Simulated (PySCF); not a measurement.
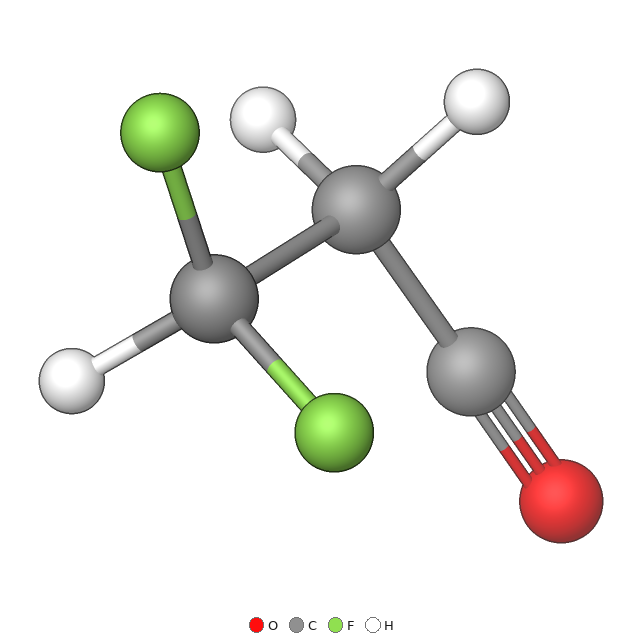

Rendered structure (ball-and-stick style). Multiple sticks mark multiple bonds (one Kekulé form).

Charge +1, singlet. Computed geometry: PBE0-D3(BJ)/def2-SVP optimisation. No frequency run is at hand to confirm it as a minimum.

Describe the molecule.

Formula C3H3F2O(+). As SMILES it reads `[O+]#CCC(F)F`. It has no ring. Among its groups: C–F bond. This geometry has C1 symmetry. Coordination: 1 C linear; 2 C tetrahedral.

Cost: the PBE0-D3(BJ)/def2-SVP geometry optimisation behind this (9 atoms in its input) needed 15 s (wall time) on one thread (processor not recorded).
